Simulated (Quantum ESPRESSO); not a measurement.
# Bands of Zr₂CO₂ along high-symmetry lines

A single layer of Zr₂CO₂ with a hexagonal cell, 4.6 Å from its lowest to its highest nuclei; a = 3.307 Å in the plane. The bands below were taken from a PBE calculation by Quantum ESPRESSO (a plane-wave cutoff of 1007 eV). Dots are the computed points. Zero is the top of the valence band.

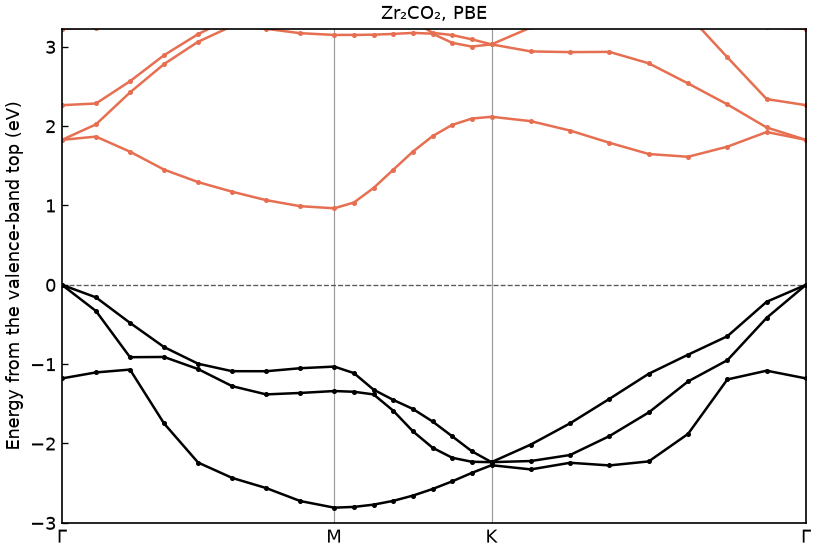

Along this path the valence-band top lies at Γ and the conduction-band bottom at M. The gap between them is 0.96 eV and indirect; the smallest vertical gap is 1.83 eV, at Γ. The top valence bands (3 of them) reach down to −2.8 eV. PBE as a rule gives too small a gap, so the measured one is probably larger.

| point | highest filled (eV) | lowest empty (eV) | difference (eV) |
| --- | --- | --- | --- |
| Γ | 0.00 | 1.83 | 1.83 |
| M | −1.03 | 0.96 | 2.00 |
| K | −2.24 | 2.12 | 4.35 |

Measured cost of this study's runs, whether or not they are used above (Quantum ESPRESSO's pw.x, PBE, Zr2CO2, 5 atoms, cutoff 74 Ry), all on 8 MPI ranks of Arm Neoverse V1, shared host:

| run | k-mesh | wall time |
| --- | --- | --- |
| SCF | 12×12×1 | 25 s |
| bands at fixed density | – | 7.1 s |

Each time is that of one step. Some steps read the files of earlier runs, which need not all be listed here.

[This study's Quantum ESPRESSO runs used version 7.5.]
